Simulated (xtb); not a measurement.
# CH4AlBr: property calculation

The run: property calculation of CH4AlBr. Method and program: GFN2-xTB (xtb 6.7.1 later snapshot).

The geometry comes from this level: GFN2-xTB.

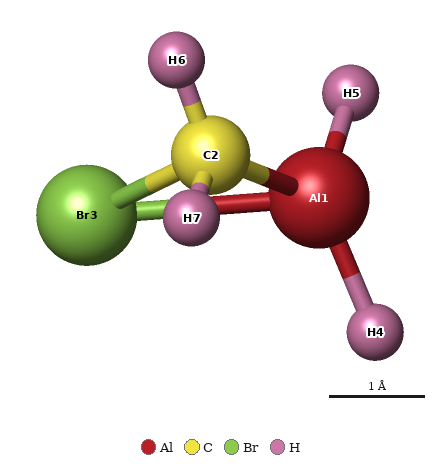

*The input geometry (ball-and-stick view, seen at a tilt; atoms are numbered from 1 in the order of the input). Sticks mark near contacts.*

Bond lengths as drawn: Al–Br 2.46 Å, Al–C 2.01 Å, Al–H 1.54 Å, Br–C 2.04 Å and C–H 1.09 Å.

The input (struc.xyz):
```
7

Al    -0.67024000     0.17462000    -0.80867000
C      0.90592000     0.02142000     0.43087000
Br    -0.67879000    -0.72627000     1.47559000
H     -0.97482000    -0.97157000    -1.79094000
H     -1.50004000     1.47291000    -0.81770000
H      1.28432000     0.82332000     1.07034000
H      1.63364000    -0.79442000     0.44051000
```

File detailed.inp:
```
$chrg 0
$spin 0
$end
```

Run as:
```bash
xtb struc.xyz --etemp 5000 -I detailed.inp --fod --gfn 2 --parallel 1 | tee xtb.out
```

Output:
```
* xtb version 6.7.1
   ID    Z sym.   atoms
    1   13 Al     1
    2    6 C      2
    3   35 Br     3
    4    1 H      4-7

           -------------------------------------------------
          |                Calculation Setup                |
           -------------------------------------------------

          program call               : xtb struc.xyz --etemp 5000 -I detailed.inp --fod --gfn 2 --parallel 1
          coordinate file            : struc.xyz
          omp threads                :                     1

           -------------------------------------------------
          |                 G F N 2 - x T B                 |
           -------------------------------------------------

      * Hamiltonian:
        H0-scaling (s, p, d)           1.850000    2.230000    2.230000
        zeta-weighting                 0.500000
      * Dispersion:
        s8                             2.700000
        a1                             0.520000
        a2                             5.000000
        s9                             5.000000
      * Repulsion:
        kExp                           1.500000    1.000000
        rExp                           1.000000
      * Coulomb:
        alpha                          2.000000
        third order                    shell-resolved
        anisotropic                    true
        a3                             3.000000
        a5                             4.000000
        cn-shift                       1.200000
        cn-exp                         4.000000
        max-rad                        5.000000

          ...................................................
          :                      SETUP                      :
          :.................................................:
          :  # basis functions                  28          :
          :  # atomic orbitals                  26          :
          :  # shells                           12          :
          :  # electrons                        18          :
          :  max. iterations                   250          :
          :  Hamiltonian                  GFN2-xTB          :
          :  restarted?                      false          :
          :  GBSA solvation                  false          :
          :  PC potential                    false          :
          :  electronic temp.         5000.0000000     K    :
          :  accuracy                    1.0000000          :
          :  -> integral cutoff          0.2500000E+02      :
          :  -> integral neglect         0.1000000E-07      :
          :  -> SCF convergence          0.1000000E-05 Eh   :
          :  -> wf. convergence          0.1000000E-03 e    :
          :  Broyden damping             0.4000000          :
          :  net charge                          0          :
          :  unpaired electrons                  0          :
          ...................................................

 iter      E             dE          RMSdq      gap      omega  full diag
   1     -9.3104964 -0.931050E+01  0.143E+01    4.27       0.0  T
   2     -9.3611884 -0.506920E-01  0.107E+01    4.35       1.0  T
   3     -9.3587436  0.244480E-02  0.590E+00    4.15       1.0  T
   4     -9.3786554 -0.199118E-01  0.222E+00    3.77       1.0  T
   5     -9.3829398 -0.428436E-02  0.105E+00    4.20       1.0  T
   6     -9.3844972 -0.155740E-02  0.755E-01    4.18       1.0  T
   7     -9.3847279 -0.230710E-03  0.478E-01    4.17       1.0  T
   8     -9.3848761 -0.148240E-03  0.320E-01    4.16       1.0  T
   9     -9.3849699 -0.938086E-04  0.121E-01    4.13       1.0  T
  10     -9.3849807 -0.107283E-04  0.370E-02    4.13       1.0  T
  11     -9.3849819 -0.121651E-05  0.205E-02    4.13       1.8  T
  12     -9.3849822 -0.354929E-06  0.977E-03    4.13       3.9  T
  13     -9.3849822 -0.458295E-08  0.626E-03    4.13       6.0  T
  14     -9.3849823 -0.595993E-07  0.116E-03    4.13      32.7  T
  15     -9.3849823  0.733573E-09  0.103E-03    4.13      36.6  T
  16     -9.3849823 -0.219016E-08  0.289E-04    4.13     130.8  T
  17     -9.3849823 -0.603304E-10  0.990E-05    4.13     381.7  T

   *** convergence criteria satisfied after 17 iterations ***

         #    Occupation            Energy/Eh            Energy/eV
      -------------------------------------------------------------
         1        2.0000           -0.8629353             -23.4817
       ...           ...                  ...                  ...
         3        2.0000           -0.5339640             -14.5299
         4        2.0000           -0.5130113             -13.9597
         5        1.9999           -0.4946061             -13.4589
         6        1.9987           -0.4514373             -12.2842
         7        1.9977           -0.4421358             -12.0311
         8        1.9906           -0.4194661             -11.4143
         9        1.9885           -0.4162679             -11.3272 (HOMO)
        10        0.0236           -0.2645643              -7.1992 (LUMO)
        11        0.0007           -0.2091433              -5.6911
        12        0.0002           -0.1891635              -5.1474
        13        0.0000           -0.1542595              -4.1976
        14        0.0000           -0.1506760              -4.1001
       ...           ...                  ...                  ...
        26                          1.0795016              29.3747
      -------------------------------------------------------------
                  HL-Gap            0.1517037 Eh            4.1281 eV
             Fermi-level           -0.3346885 Eh           -9.1073 eV

 SCC (total)                   0 d,  0 h,  0 min,  0.004 sec
 SCC setup                      ...        0 min,  0.000 sec (  1.533%)
 Dispersion                     ...        0 min,  0.000 sec (  0.629%)
 classical contributions        ...        0 min,  0.000 sec (  0.130%)
 integral evaluation            ...        0 min,  0.000 sec ( 11.424%)
 iterations                     ...        0 min,  0.003 sec ( 67.037%)
 molecular gradient             ...        0 min,  0.001 sec ( 17.224%)
 printout                       ...        0 min,  0.000 sec (  1.802%)

         :::::::::::::::::::::::::::::::::::::::::::::::::::::
         ::                     SUMMARY                     ::
         :::::::::::::::::::::::::::::::::::::::::::::::::::::
         :: total energy              -9.324825165122 Eh    ::
         :: gradient norm              0.003183083133 Eh/a0 ::
         :: HOMO-LUMO gap              4.128066620891 eV    ::
         ::.................................................::
         :: SCC energy                -9.384981181663 Eh    ::
         :: -> isotropic ES            0.030309359951 Eh    ::
         :: -> anisotropic ES          0.000517052823 Eh    ::
         :: -> anisotropic XC         -0.011545529810 Eh    ::
         :: -> dispersion             -0.003833963762 Eh    ::
         :: repulsion energy           0.060156016541 Eh    ::
         :: add. restraining           0.000000000000 Eh    ::
         :: total charge              -0.000000000000 e     ::
         :::::::::::::::::::::::::::::::::::::::::::::::::::::

           -------------------------------------------------
          |                Property Printout                |
           -------------------------------------------------

    * Orbital Energies and Occupations

         #    Occupation            Energy/Eh            Energy/eV
      -------------------------------------------------------------
         1        2.0000           -0.8629353             -23.4817
         2        2.0000           -0.6093232             -16.5805
         3        2.0000           -0.5339640             -14.5299
         4        2.0000           -0.5130113             -13.9597
         5        1.9999           -0.4946061             -13.4589
         6        1.9987           -0.4514373             -12.2842
         7        1.9977           -0.4421358             -12.0311
         8        1.9906           -0.4194661             -11.4143
         9        1.9885           -0.4162679             -11.3272 (HOMO)
        10        0.0236           -0.2645643              -7.1992 (LUMO)
        11        0.0007           -0.2091433              -5.6911
        12        0.0002           -0.1891635              -5.1474
        13        0.0000           -0.1542595              -4.1976
        14        0.0000           -0.1506760              -4.1001
        15        0.0000           -0.1218515              -3.3157
        16                         -0.0088910              -0.2419
        17                          0.0173545               0.4722
        18                          0.0211349               0.5751
        19                          0.0773431               2.1046
        20                          0.1025063               2.7893
       ...                                ...                  ...
        26                          1.0795016              29.3747
      -------------------------------------------------------------
                  HL-Gap            0.1517037 Eh            4.1281 eV
             Fermi-level           -0.3346885 Eh           -9.1073 eV

     #   Z          covCN         q      C6AA      α(0)
     1  13          3.376     0.388    92.936    19.645
     2   6          3.584    -0.117    23.506     7.034
     3  35          1.680    -0.109   188.058    22.111
     4   1          0.883    -0.156     8.019     4.433
     5   1          0.883    -0.156     8.023     4.434
     6   1          0.925     0.075     2.035     2.231
     7   1          0.925     0.075     2.034     2.230

 Mol. C6AA /au·bohr⁶  :       1324.842683
 Mol. C8AA /au·bohr⁸  :      65815.542730
 Mol. α(0) /au        :         62.117321

NFOD :     0.0491

 Loewdin FODpop      n(s)   n(p)   n(d)
     1      0.0103   0.001  0.004  0.005
     2      0.0151   0.002  0.013  0.000
     3      0.0161   0.000  0.010  0.005
     4      0.0034   0.003  0.000  0.000
     5      0.0034   0.003  0.000  0.000
     6      0.0004   0.000  0.000  0.000
     7      0.0004   0.000  0.000  0.000

Wiberg/Mayer (AO) data.
largest (>0.10) Wiberg bond orders for each atom

 ---------------------------------------------------------------------------
     #   Z sym  total        # sym  WBO       # sym  WBO       # sym  WBO
 ---------------------------------------------------------------------------
     1  13      3.204 --     4      0.883     5      0.883     2      0.866
                             3      0.478
     2   6      3.659 --     7      0.939     6      0.939     1      0.866
                             3      0.856
     3  35      1.370 --     2      0.856     1      0.478
     4   1      0.968 --     1      0.883
     5   1      0.968 --     1      0.883
     6   1      0.994 --     2      0.939
     7   1      0.994 --     2      0.939
 ---------------------------------------------------------------------------

Topologies differ in total number of bonds
Writing topology from bond orders to xtbtopo.mol

molecular dipole:
                 x           y           z       tot (Debye)
 q only:        0.590       0.129      -0.011
   full:        0.891       0.432      -0.613       2.961
molecular quadrupole (traceless):
                xx          xy          yy          xz          yz          zz
 q only:        1.155       0.414      -0.374      -0.175       0.093      -0.782
  q+dip:        3.268      -1.639       1.624       3.979       4.198      -4.892
   full:        3.701       0.191      -0.513       1.557       1.583      -3.188

 cube_pthr     :   0.050
 cube_step     :   0.400
 cube_boundoffset     :   3.000
 non-zero P (%):   0.000   nmat:       0
 Grid Boundaries (x y z) :
   6.0871321862249363        5.7833965062146930        5.7884609722286751
  -5.8346647759756456       -4.8360012108974813       -6.3843861056277316
 Total # of points       25110
 writing fod.cub
 N    (numint) :  0.000
cpu  time for cube

           -------------------------------------------------
          | TOTAL ENERGY               -9.324825165122 Eh   |
          | GRADIENT NORM               0.003183083133 Eh/α |
          | HOMO-LUMO GAP               4.128066620891 eV   |
           -------------------------------------------------

------------------------------------------------------------------------
------------------------------------------------------------------------
 total:
 *  cpu-time:     0 d,  0 h,  0 min,  0.020 sec
 * ratio c/w:     1.000 speedup
 SCF:
 *  cpu-time:     0 d,  0 h,  0 min,  0.004 sec
 * ratio c/w:     1.000 speedup
```

File fod:
```
0.01026546
    0.01509575
    0.01606713
    0.00339209
    0.00340329
    0.00043408
    0.00043463
```

Standard error:
```
normal termination of xtb
```

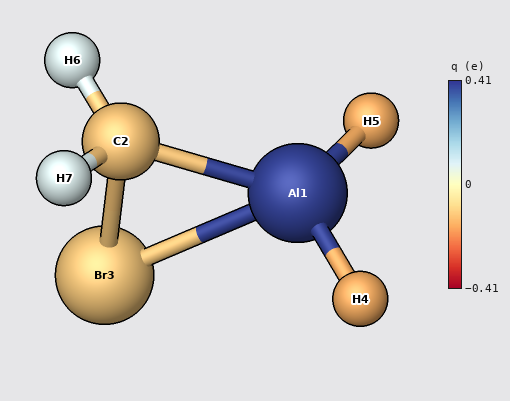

*Mulliken charges, as the colour of each atom (ball-and-stick view, seen at a tilt; atoms are numbered from 1 in the order of the input).*

By element: Al +0.39, C −0.12, Br −0.11 and H −0.16 to +0.07 e.

Summary:

- outcome: converged
- electrons treated: 18
- total energy: −9.324825 hartree
- dispersion energy: −0.003834 hartree
- basis functions: 28
- HOMO: −11.33 eV
- LUMO: −7.20 eV
- dipole moment: 2.96 D
- hardware: 1 thread of Arm Neoverse V2, 24 GiB of memory available, shared host
- peak memory: 0.074 GiB

Settings chosen away from the usual ones: method = gfn2-xtb; task = fod; x = {"etemp": 5000}.
